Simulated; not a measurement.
# C on Ti(0001): the work function

The potential energy of an electron, averaged over planes parallel to the surface, for a clean slab of Ti(0001) and one with C on its upper face (PBE). Zero is each slab's Fermi level.

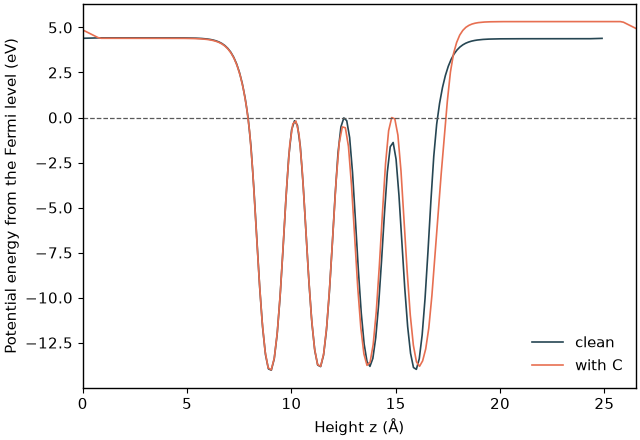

There is one C atom to 15.1 Å² of surface. C raises the work function of the covered face from 4.37 to 5.33 eV; the bare lower face of the same slab stays at 4.40 eV. A rise means that the layer carries a dipole with its negative end outwards, of 0.08 e Å for each adsorbate. The slopes at the cell's edges are the counter-step of the dipole correction.

Values given without a source come from calculations.

Measured cost of the runs behind these results (PBE, cutoff 420 eV), all on 4 threads of Arm Neoverse V1, shared host:

| run | formula | atoms | k-mesh | wall time |
| --- | --- | --- | --- | --- |
| relaxation of atoms | Ti | 4 | 12×12×1 | 11 s |
| relaxation of atoms and DOS | Ti8C | 18 | 6×6×1 | 6.2 min |
